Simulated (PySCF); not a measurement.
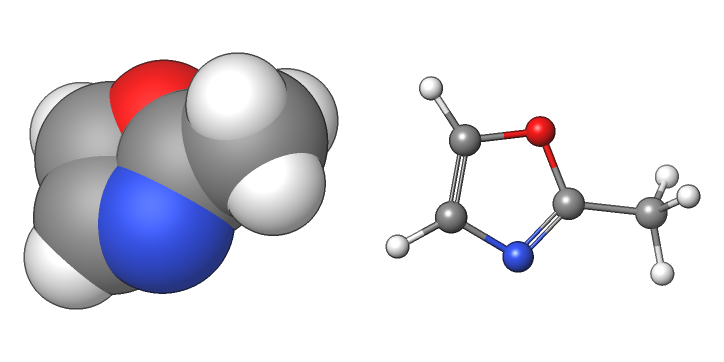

Simulated data, not a measurement (program: PySCF).

Two views of one molecule. Colours: carbon grey, nitrogen blue, oxygen red, hydrogen white.

Identify the structure.

It has 11 atoms: 4 carbon, 5 hydrogen, 1 nitrogen and 1 oxygen (C₄H₅NO). As SMILES it reads `Cc1ncco1`. Independent rings (smallest set): 1 of 5 members, 1 of them aromatic. Coordination: 1 C tetrahedral; 3 C trigonal planar; 1 N bent; 1 O bent.

Cost: the PBE0-D3(BJ)/def2-SVP geometry optimisation behind this (11 atoms in its input) needed 46 s of wall time on one thread (processor not recorded).
